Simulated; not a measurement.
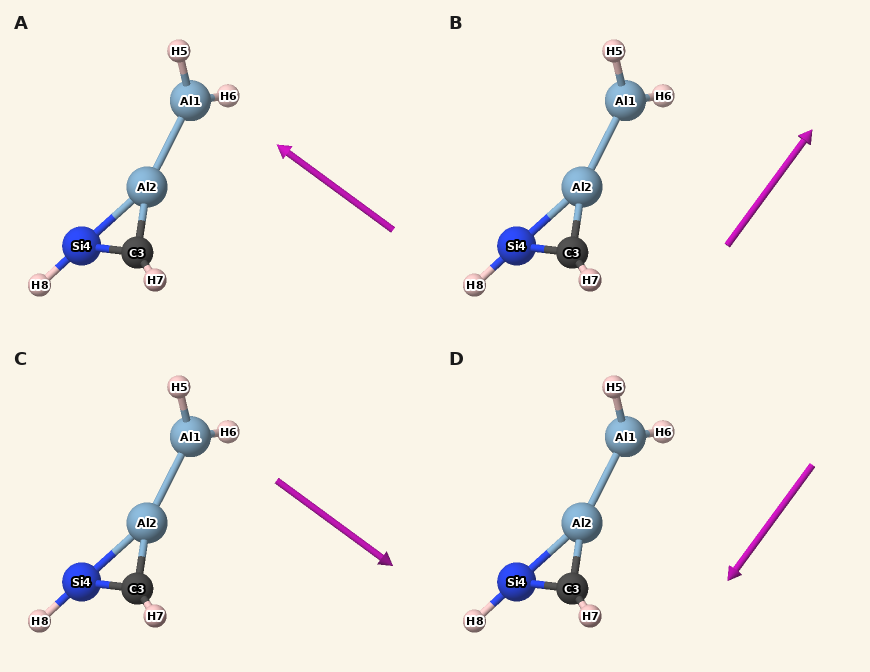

The same molecule four times, each with an arrow. Computed geometry: PBE0-D4/def2-TZVP optimisation. No frequency run is at hand to confirm it as a minimum. Method: RKS PBE0-D4/def2-TZVP.

Which arrow points along the dipole moment, from the negative to the positive end?

B. The dipole moment is 0.99 D; it points from the side of H8 to the side of H5, H6 (the outermost atoms at the two ends).

The PBE0-D4/def2-TZVP run behind this (8 atoms in its input) took 2.3 min on 2 threads of Arm Neoverse V2. The host was shared, and the program was a development build.
